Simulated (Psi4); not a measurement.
Run report: Si₃NH₉, single-point calculation

Si₃NH₉, SMILES [SiH3]N([SiH3])[SiH3], computed with wB97X-D/def2-TZVPD, RKS (Psi4 1.11).

The geometry comes from this level: PBE0-D4/def2-TZVP.

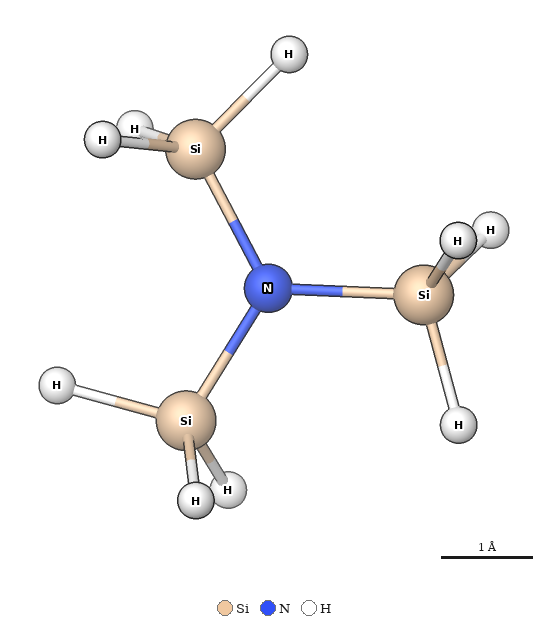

**Figure 1.** The structure (ball-and-stick view, seen at a tilt).

### Results in brief

```json
{"quantity": "outcome", "value": "converged"}
{"quantity": "total energy", "value": "−928.683553 hartree"}
{"quantity": "dispersion energy", "value": "−0.006524 hartree"}
{"quantity": "basis functions", "value": "247"}
{"quantity": "HOMO", "value": "−9.47 eV"}
{"quantity": "LUMO", "value": "1.22 eV"}
{"quantity": "dipole moment", "value": "0.13 D"}
{"quantity": "hardware", "value": "1 thread of Intel Xeon (Granite Rapids), 64 GiB of memory available, shared host"}
{"quantity": "wall time", "value": "7.8 s"}
{"quantity": "peak memory", "value": "1.1 GiB"}
```

### Notes

These settings are looser than, or depart from, a standard set-up, so the numbers are not reference values for this system.

### Input (h9nsi3.in)
```
memory 1600 mb

molecule mol {
  0 1
  Si    -0.98161824     2.72258512    -1.54173306
  N     -0.00130391    -0.00017008     0.00066140
  Si     1.48317045     0.21176271     2.91694345
  Si    -0.50189236    -2.93457460    -1.37471906
  H     -2.16961346     1.92614115    -3.96220766
  H     -2.85868320     4.14930945    -0.01358713
  H      1.18268510     4.42859207    -2.08888436
  H      0.03811578    -1.14834877     4.90593689
  H      4.07825574    -0.86139386     2.82865545
  H      1.63038011     2.94013039     3.57951923
  H     -3.23857484    -3.42707502    -1.77689058
  H      0.53972468    -4.86625264     0.38257505
  H      0.79933525    -3.14070592    -3.85630741
  units bohr
  symmetry c1
}

set {
  basis def2-TZVPD
  puream true
  scf_type df
  dft_radial_points 15
  dft_spherical_points 26
}

e_tot, wfn = energy('wb97x-d', return_wfn=True)
```

Launch command:
```bash
psi4 -n 1 h9nsi3.in h9nsi3.out
```

### The program's output
```
Psi4 1.11 release

   => Loading Basis Set <=

    Name: DEF2-TZVPD
    Role: ORBITAL
    Keyword: BASIS

   => WB97X-D: Empirical Dispersion <=

    Chai and Head-Gordon Dispersion Correction

        s6 =       1.000000

         ---------------------------------------------------------
                                   SCF
                              RKS Reference
                        1 Threads,   1525 MiB Core
         ---------------------------------------------------------

  ==> Geometry <==

    Molecular point group: c1
    Full point group: C1

    Geometry (in Bohr), charge = 0, multiplicity = 1:

       Center              X                  Y                   Z               Mass
    ------------   -----------------  -----------------  -----------------  -----------------
         SI          -0.981373976657     2.722662930114    -1.541936862136    27.976926534650
         N           -0.001059646657    -0.000092269886     0.000457597864    14.003074004430
         SI           1.483414713343     0.211840520114     2.916739647864    27.976926534650
         SI          -0.501648096657    -2.934496789886    -1.374922862136    27.976926534650
         H           -2.169369196657     1.926218960114    -3.962411462136     1.007825032230
         H           -2.858438936657     4.149387260114    -0.013790932136     1.007825032230
         H            1.182929363343     4.428669880114    -2.089088162136     1.007825032230
         H            0.038360043343    -1.148270959886     4.905733087864     1.007825032230
         H            4.078500003343    -0.861316049886     2.828451647864     1.007825032230
         H            1.630624373343     2.940208200114     3.579315427864     1.007825032230
         H           -3.238330576657    -3.426997209886    -1.777094382136     1.007825032230
         H            0.539968943343    -4.866174829886     0.382371247864     1.007825032230
         H            0.799579513343    -3.140628109886    -3.856511212136     1.007825032230

  Running in c1 symmetry.

  Rotational constants: A =      0.10378  B =      0.10377  C =      0.05485 [cm^-1]
  Rotational constants: A =   3111.11123  B =   3110.82941  C =   1644.24848 [MHz]
  Nuclear repulsion =  292.486262596805659

  Charge       = 0
  Multiplicity = 1
  Electrons    = 58
  Nalpha       = 29
  Nbeta        = 29

  ==> Algorithm <==

  SCF Algorithm Type is DF.
  DIIS enabled.
  MOM disabled.
  Fractional occupation disabled.
  Guess Type is SAD.
  Energy threshold   = 1.00e-06
  Density threshold  = 1.00e-06
  Integral threshold = 1.00e-12

  ==> Primary Basis <==

  Basis Set: DEF2-TZVPD
    Blend: DEF2-TZVPD
    Number of shells: 103
    Number of basis functions: 247
    Number of Cartesian functions: 271
    Spherical Harmonics?: true
    Max angular momentum: 3

  ==> DFT Potential <==

   => LibXC <=

    Version 7.1.2

   => Composite Functional: WB97X-D <=

    wB97X-D Hyb-GGA Exchange-Correlation Functional

    Deriv               =              1
    GGA                 =           TRUE
    Meta                =          FALSE

    Exchange Hybrid     =           TRUE
    MP2 Hybrid          =          FALSE

   => Exchange-Correlation Functionals <=

    1.0000   wB97X-D range-separated functional

   => Exact (HF) Exchange <=

    0.7780            HF,LR [omega = 0.2000]
    0.2220               HF

   => LibXC Density Thresholds  <==

    XC_HYB_GGA_XC_WB97X_D:  1.00E-14

   => Molecular Quadrature <=

    Radial Scheme          =       TREUTLER
    Pruning Scheme         =           NONE
    Nuclear Scheme         =       TREUTLER

    Blocking Scheme        =         OCTREE
    BS radius alpha        =              1
    Pruning alpha          =              1
    Radial Points          =             15
    Spherical Points       =             26
    Total Points           =           4955
    Total Blocks           =             66
    Max Points             =            195
    Max Functions          =            239
    Weights Tolerance      =       1.00E-15

   => Loading Basis Set <=

    Name: (DEF2-TZVPD AUX)
    Role: JKFIT
    Keyword: DF_BASIS_SCF

  ==> Integral Setup <==

  DFHelper Memory: AOs need 0.844 GiB; user supplied 1.086 GiB.
  SCF_SUBTYPE=INCORE selected. In-core MEM_DF algorithm will be used.
  Using in-core AOs.

  ==> MemDFJK: Density-Fitted J/K Matrices <==

    J tasked:                   Yes
    K tasked:                   Yes
    wK tasked:                  Yes
    Omega:                2.000E-01
    Memory [MiB]:              1112
    Algorithm:                 Core
    Schwarz Cutoff:           1E-12
    Mask sparsity (%):       2.5045
    Fitting Condition:        1E-10

   => Auxiliary Basis Set <=

  Basis Set: (DEF2-TZVPD AUX)
    Blend: DEF2-UNIVERSAL-JKFIT
    Number of shells: 193
    Number of basis functions: 623
    Number of Cartesian functions: 738
    Spherical Harmonics?: true
    Max angular momentum: 4

  Cached 100.0% of DFT collocation blocks in 0.031 [GiB].

  Minimum eigenvalue in the overlap matrix is 4.5136693448E-05.
  Reciprocal condition number of the overlap matrix is 3.9446551177E-06.
    Using symmetric orthogonalization.

  ==> Pre-Iterations <==

  SCF Guess: Superposition of Atomic Densities via on-the-fly atomic UHF (no occupation information).

   -------------------------
    Irrep   Nso     Nmo
   -------------------------
     A        247     247
   -------------------------
    Total     247     247
   -------------------------

  ==> Iterations <==

                           Total Energy        Delta E     RMS |[F,P]|

   @DF-RKS iter SAD:  -928.09424060638889   -9.28094e+02   0.00000e+00
   @DF-RKS iter   1:  -928.44162948447399   -3.47389e-01   3.21283e-03 DIIS/ADIIS
   @DF-RKS iter   2:  -928.33742518535507    1.04204e-01   3.53634e-03 DIIS/ADIIS
   @DF-RKS iter   3:  -928.67889365117367   -3.41468e-01   4.45903e-04 DIIS/ADIIS
   @DF-RKS iter   4:  -928.68333625944297   -4.44261e-03   7.58983e-05 DIIS
   @DF-RKS iter   5:  -928.68354275982563   -2.06500e-04   1.10753e-05 DIIS
   @DF-RKS iter   6:  -928.68355263480714   -9.87498e-06   2.09199e-06 DIIS
   @DF-RKS iter   7:  -928.68355304424335   -4.09436e-07   5.08794e-07 DIIS
  Energy and wave function converged.

  ==> Post-Iterations <==

   Electrons on quadrature grid:
      Ntotal   =   58.1209699785 ; deviation = 1.210e-01

   WARNING: large deviation in the electron count on grid detected. Check grid size!    Orbital Energies [Eh]
    ---------------------

    Doubly Occupied:

       1A    -66.269770     2A    -66.268890     3A    -66.267819
       4A    -14.428313     5A     -5.402999     6A     -5.402367
       7A     -5.401797     8A     -3.751698     9A     -3.749802
      10A     -3.749229    11A     -3.749075    12A     -3.748951
      13A     -3.748190    14A     -3.748126    15A     -3.748104
      16A     -3.747875    17A     -0.946004    18A     -0.657527
      19A     -0.656622    20A     -0.592829    21A     -0.495996
      22A     -0.493538    23A     -0.482500    24A     -0.432928
      25A     -0.431748    26A     -0.429075    27A     -0.427543
      28A     -0.417182    29A     -0.348114

    Virtual:

      30A      0.044694    31A      0.051971    32A      0.071200
      33A      0.071975    34A      0.083399    35A      0.089240
      36A      0.091673    37A      0.099477    38A      0.102391
      39A      0.119095    40A      0.120122    41A      0.128525
      42A      0.139619    43A      0.139840    44A      0.143833
      45A      0.145508    46A      0.160050    47A      0.161587
      48A      0.166006    49A      0.184176    50A      0.203466
      51A      0.204769    52A      0.214123    53A      0.218532
      54A      0.220476    55A      0.221511    56A      0.222168
      57A      0.233359    58A      0.243118    59A      0.244675
      60A      0.252071    61A      0.265777    62A      0.267253
      63A      0.270193    64A      0.278901    65A      0.282085
      66A      0.283544    67A      0.290291    68A      0.292561
      69A      0.304438    70A      0.304685    71A      0.319006
      72A      0.352706    73A      0.353068    74A      0.367583
      75A      0.372117    76A      0.372705    77A      0.375630
      78A      0.384060    79A      0.385040    80A      0.387973
      81A      0.407957    82A      0.408369    83A      0.409195
      84A      0.433459    85A      0.435244    86A      0.435630
      87A      0.443302    88A      0.466059    89A      0.481058
      90A      0.483162    91A      0.487587    92A      0.495023
      93A      0.496140    94A      0.503398    95A      0.510610
      96A      0.512924    97A      0.530917    98A      0.531361
      99A      0.546807   100A      0.555318   101A      0.556789
     102A      0.562004   103A      0.570027   104A      0.570365
     105A      0.595014   106A      0.597256   107A      0.612127
     108A      0.617537   109A      0.624766   110A      0.628139
     111A      0.640265   112A      0.683744   113A      0.688465
     114A      0.696188   115A      0.715586   116A      0.725273
     117A      0.730906   118A      0.758957   119A      0.759823
     120A      0.762385   121A      0.773399   122A      0.811229
     123A      0.815861   124A      0.856959   125A      0.871591
     126A      0.894841   127A      0.902547   128A      0.910767
     129A      0.916858   130A      0.983067   131A      1.035816
     132A      1.039253   133A      1.052177   134A      1.086161
     135A      1.090092   136A      1.118369   137A      1.127098
     138A      1.137745   139A      1.148182   140A      1.191253
     141A      1.208770   142A      1.210600   143A      1.214335
     144A      1.219512   145A      1.257347   146A      1.259598
     147A      1.264775   148A      1.268587   149A      1.270706
     150A      1.297439   151A      1.298300   152A      1.319093
     153A      1.320343   154A      1.327636   155A      1.334020
     156A      1.345581   157A      1.399082   158A      1.405557
     159A      1.413928   160A      1.460580   161A      1.469837
     162A      1.501381   163A      1.530247   164A      1.536771
     165A      1.561433   166A      1.595066   167A      1.611046
     168A      1.626211   169A      1.631143   170A      1.682557
     171A      1.685431   172A      1.766994   173A      1.783028
     174A      1.793614   175A      1.890058   176A      1.896852
     177A      1.902147   178A      1.930530   179A      1.948285
     180A      1.954081   181A      2.002413   182A      2.009332
     183A      2.019885   184A      2.023555   185A      2.048534
     186A      2.053191   187A      2.129081   188A      2.134256
     189A      2.135041   190A      2.148338   191A      2.166654
     192A      2.171106   193A      2.176550   194A      2.177395
     195A      2.187381   196A      2.202132   197A      2.270504
     198A      2.272311   199A      2.272910   200A      2.299415
     201A      2.524467   202A      2.567995   203A      2.583350
     204A      2.599701   205A      2.652986   206A      2.662137
     207A      2.663584   208A      2.665011   209A      2.675040
     210A      2.683855   211A      2.942085   212A      2.976105
     213A      2.978304   214A      3.008292   215A      3.068483
     216A      3.071426   217A      3.080121   218A      3.090429
     219A      3.167998   220A      3.188524   221A      3.234333
     222A      3.240112   223A      4.216280   224A      4.239350
     225A      4.267538   226A      4.284881   227A      4.306956
     228A      4.403205   229A      4.436031   230A      5.034299
     231A      5.052101   232A      5.146829   233A      5.393705
     234A      5.397119   235A      6.408097   236A      6.451487
     237A      6.452430   238A      6.478610   239A      6.545696
     240A      6.547884   241A      6.835210   242A      6.838766
     243A      6.868129   244A     11.547895   245A     11.552508
     246A     11.563789   247A     32.454388

    Final Occupation by Irrep:
              A
    DOCC [    29 ]
    NA   [    29 ]
    NB   [    29 ]

  @DF-RKS Final Energy:  -928.68355304424335

   => Energetics <=

    Nuclear Repulsion Energy =            292.4862625968056591
    One-Electron Energy =               -1866.5203220090807008
    Two-Electron Energy =                 697.7672159777373508
    DFT Exchange-Correlation Energy =     -52.4101859708759363
    Empirical Dispersion Energy =          -0.0065236388298702
    VV10 Nonlocal Energy =                  0.0000000000000000
    Total Energy =                       -928.6835530442433537

Computation Completed

Properties will be evaluated at   0.000000,   0.000000,   0.000000 [a0]

Properties computed using the SCF density matrix

 Multipole Moments:

 ------------------------------------------------------------------------------------
     Multipole            Electronic (a.u.)      Nuclear  (a.u.)        Total (a.u.)
 ------------------------------------------------------------------------------------

 L = 1.  Multiply by 2.5417464519 to convert [e a0] to [Debye]
 Dipole X            :          0.0103763            0.0019030            0.0122793
 Dipole Y            :          0.0401842            0.0005445            0.0407287
 Dipole Z            :          0.0303666           -0.0015026            0.0288639
 Magnitude           :                                                    0.0514075

 ------------------------------------------------------------------------------------

	total time  =          7 seconds =       0.12 minutes

    Psi4 run time: 0:00:06.78
```

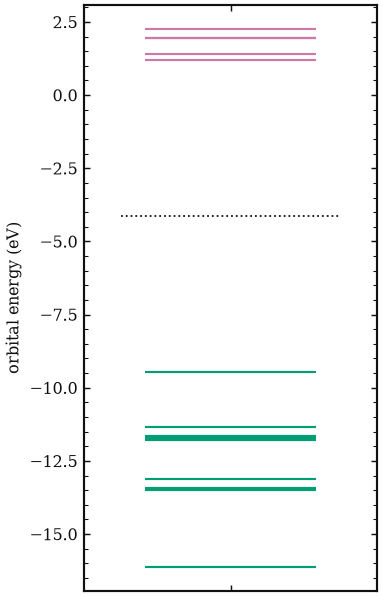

**Figure 2.** Orbital energies near the frontier; the dotted line parts filled from empty levels, and levels within 0.02 eV of each other stand side by side. Highest filled −9.47 eV, lowest empty 1.22 eV, 10.69 eV apart.
